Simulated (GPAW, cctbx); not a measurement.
# Where the spherical-atom model fails for Mg₂Si

Mg₂Si, cubic, space group Fm3̄m (No. 225); a = 6.360 Å. X-ray intensities were simulated from a density by PBE in GPAW (a 450 eV cutoff and 6 × 6 × 6 k-points), with known thermal motion and noise (60,000 counts for the strongest reflection, and 1.5 % on top), and then refined in cctbx with spherical atoms, as is usual. The goodness of fit tells how far the misfit exceeds the noise, for three ranges of the data; d is the spacing of the reflecting planes.

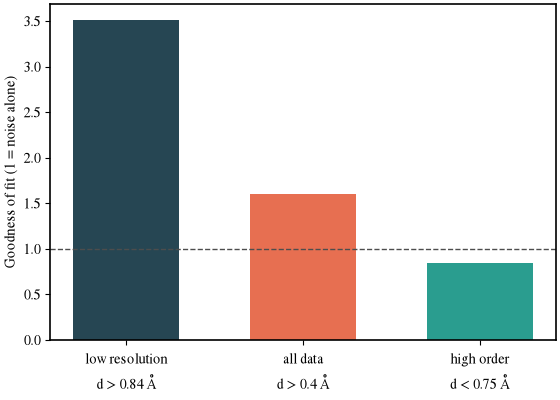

With the low-resolution data alone the goodness of fit is 3.5, with the high-order data 0.8. The shared and shifted outer electrons show at low angles; at high angles the cores do nearly all of the scattering, and they stay spherical. In all three fits the displacement parameters stay within 5 % or three standard uncertainties of the true ones.

```
          data  unique reflections  goodness of fit  R1 (%)
low resolution                  23             3.51    0.59
      all data                 143             1.61    0.46
    high order                 114             0.85    0.35
```

Wall times of the underlying runs (Mg2Si), on shared hosts:

| program | run | level | atoms | k-mesh | cutoff | hardware | runs | wall time |
| --- | --- | --- | --- | --- | --- | --- | --- | --- |
| GPAW | SCF and density | PBE | 3 | 6×6×6 | 450 eV | 8 MPI ranks of Arm Neoverse N1 | 1 | 8.5 s |
| cctbx | simulated reflections | – | – | – | – | 1 thread of Arm Neoverse N1 | 1 | 0.45 s |
| cctbx | refinement | – | – | – | – | 1 thread of Arm Neoverse N1 | 3 | 0.58 to 0.65 s each |

Each time is that of one step. Some steps read the files of earlier runs, which need not all be listed here.
